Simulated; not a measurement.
## Electronic structure of F2H9NO2Si2 in real space

Input

```
crystal:
  periodic: [false, false, false]
  atoms:
    - {symbol: Si, position_ang: [0.264337, -0.019571, 1.361084]}
    - {symbol: O, position_ang: [0.228588, -0.467696, -0.506624]}
    - {symbol: Si, position_ang: [0.157954, -1.971054, -1.195693]}
    - {symbol: F, position_ang: [0.237908, 0.434360, 2.936454]}
    - {symbol: F, position_ang: [-0.360204, -1.480426, 1.616161]}
    - {symbol: H, position_ang: [1.713253, 0.197722, 1.188163]}
    - {symbol: H, position_ang: [-0.342505, 1.799737, -0.290686]}
    - {symbol: N, position_ang: [-0.859851, 1.313583, 0.869725]}
    - {symbol: H, position_ang: [0.274528, 0.576666, -1.120121]}
    - {symbol: O, position_ang: [0.103613, 1.733224, -1.357771]}
    - {symbol: H, position_ang: [1.158172, -2.870710, -0.572811]}
    - {symbol: H, position_ang: [-1.198418, -2.557478, -1.066863]}
    - {symbol: H, position_ang: [0.476494, -1.794680, -2.636942]}
    - {symbol: H, position_ang: [-1.757188, 0.948276, 0.563817]}
    - {symbol: H, position_ang: [-1.031312, 1.947746, 1.640829]}
    - {symbol: H, position_ang: [0.934432, 2.210399, -1.428720]}
basis:
  gaussian: {orbitals: def2-TZVPP}
hamiltonian: {xc: pbe0, dispersion: d4}
output: {orbitals: {seedname: orbitals}}
```

Launched as:

```sh
dft run in.yaml --threads 4 --pin off --events-out ev --progress --plain --max-ram 46080MiB --backend cuda --devices 0, --max-vram 37GiB
```

A transition-state structure; geometry: PBE0-D4/def2-TZVP.

The calculation used RKS PBE0-D4/def2-TZVPP.

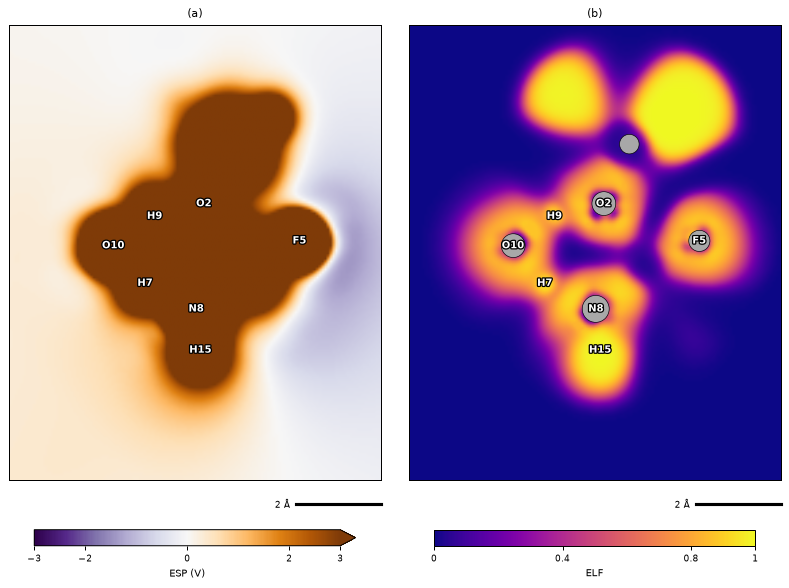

Figure 1. (a) molecular electrostatic potential; (b) ELF on the plane of atoms H7, O10 and H9. Grey discs cover the atomic cores in the ELF map.

What do the fields say about this system?

Answer.
- Atoms in the plane: O, F, H and N.
- N–H (1.01 Å): the ELF climbs to about 1 towards the hydrogen, as it does in any bond to H (a covalent bond by its length).
- The ELF also peaks beside F5, away from the bonds: lone-pair regions.
- In this plane, outside the dense part of the molecule, the potential is most negative (−1.4 V) near F5.

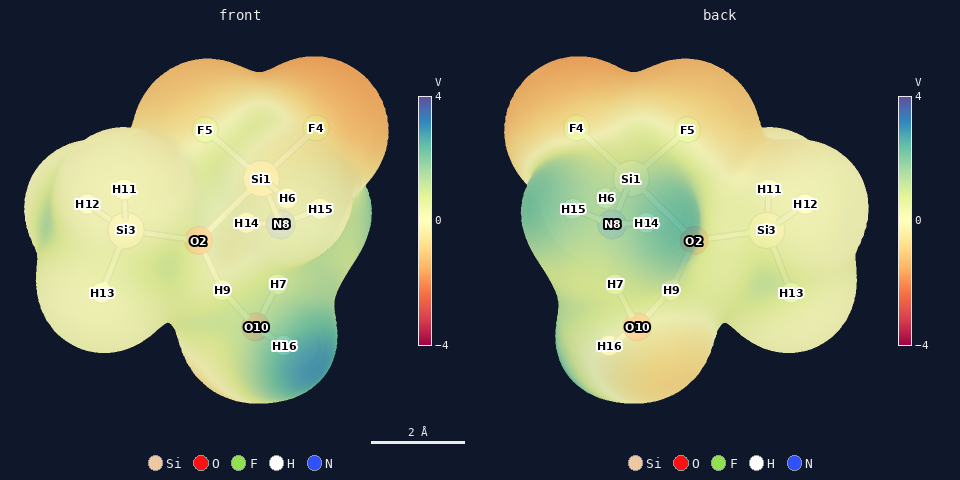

Figure 2. The electrostatic potential painted on the density surface at 0.002 e/bohr³, seen from the front and from behind; red is negative and blue positive.

Where is the surface potential most negative and most positive?

Answer. The most negative region (about −1.6 V, or −37 kcal/mol for a unit charge) lies over F4, the most positive (about +2.9 V, or +67 kcal/mol for a unit charge) over H16.

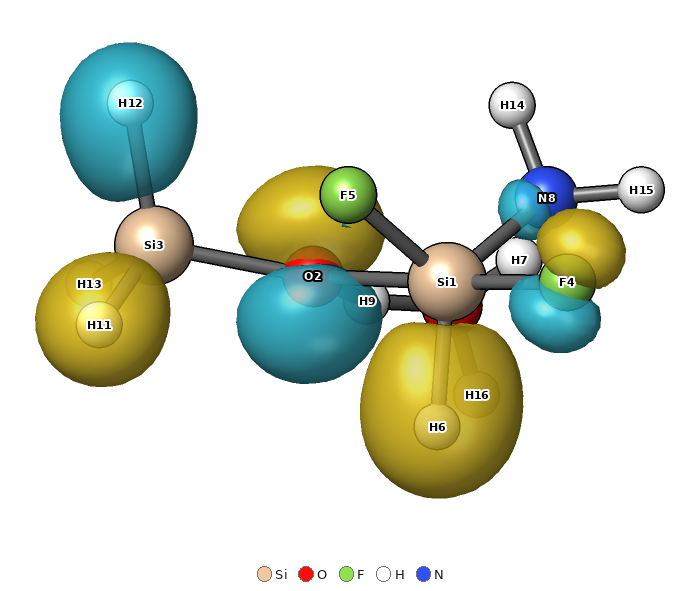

Figure 3. The HOMO at ±0.15 Å⁻³ᐟ² (yellow and cyan are the two phases), seen from one side.

Describe this orbital and give its energy.

Answer. It lies mainly on O2 (about 30 %), H6 (about 15 %), Si3 (about 15 %), Si1 (about 10 %), H12 (about 10 %) and H11 (about 10 %). Its energy is −8.57 eV.

Timing: the PBE0-D4/def2-TZVPP run behind this (16 atoms in its input) took 1.8 s (wall time) on one NVIDIA H100 GPU, with 4 threads of AMD EPYC 7R13. The host and GPU were shared, so the time is rough. The program was a development build.
